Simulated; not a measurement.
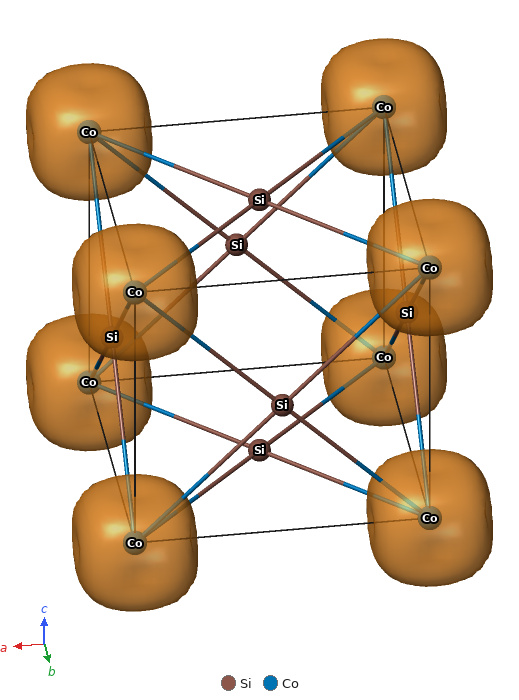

Figure 1: CoSi₃. Isosurfaces of the spin density (up minus down) at +0.04 (orange) and −0.04 e/Å³ (purple), seen at an oblique angle. Sticks mark near contacts.

Space group Pm-3m; started from the Cu3Au (L1_2) prototype, which need not be the ambient phase; computed pressure about −20 GPa in this cell; spin-polarised.

Theory: DFT PBEsol, scalar-relativistic, plane waves, PAW.

### Describe the spin distribution.

The largest spin moments sit on Co: +1.0 μB in one cell of 4 atoms: parallel main moments, as the calculation's own cell holds one site of this kind. The cell of the calculation (4 atoms) carries 0.9 μB of net spin moment. Only one sign reaches the isovalue.

The PBEsol single point behind this (4 atoms in its input) took 31 s of wall time on one thread of Arm Neoverse V1, with a peak memory of 0.42 GiB. The host was shared, and the program was a development build.
